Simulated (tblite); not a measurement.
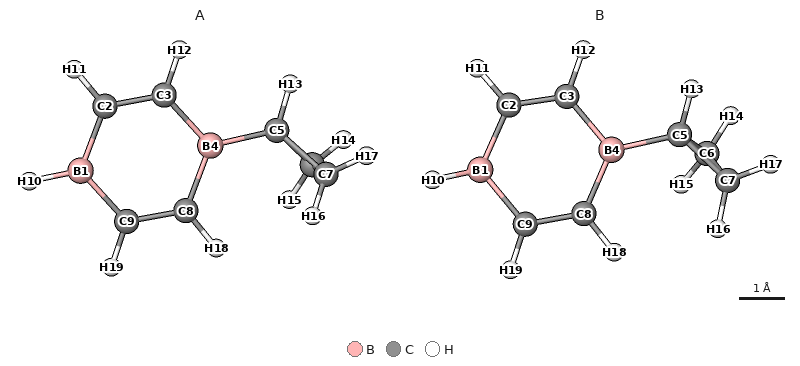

Two geometries of C$_{7}$H$_{10}$B$_{2}$, drawn at one scale. One is the start of a relaxation, the other its converged end. A ball-and-stick model, seen face on.

Method: GFN2-xTB geometry optimisation, gas phase in tblite. 

**Which of the two is the end point?**

Structure A is the relaxed one. The largest move after the best rigid fit is that of H14, 0.63 Å. By element the largest moves are H 0.63 Å, C 0.31 Å, B 0.18 Å. Near-neighbour distances that change, for instance: C5–C7 1.485 → 1.523 Å, C2–C3 1.311 → 1.346 Å, B1–C2 1.584 → 1.554 Å, C5–H13 1.115 → 1.086 Å. Bond angles that change, for instance: B4–C5–C6 113.4° → 120.5°, C5–C6–H14 110.3° → 117.3°, C9–B1–H10 114.9° → 121.0°. Groups turn about B4–C5 by about 25°. The energy falls by 11.2 kcal/mol in 75 geometry steps. Cost: 1.1 s on 1 thread of Intel(R) Xeon(R) Platinum 8375C CPU @ 2.90GHz, with other jobs on the host.
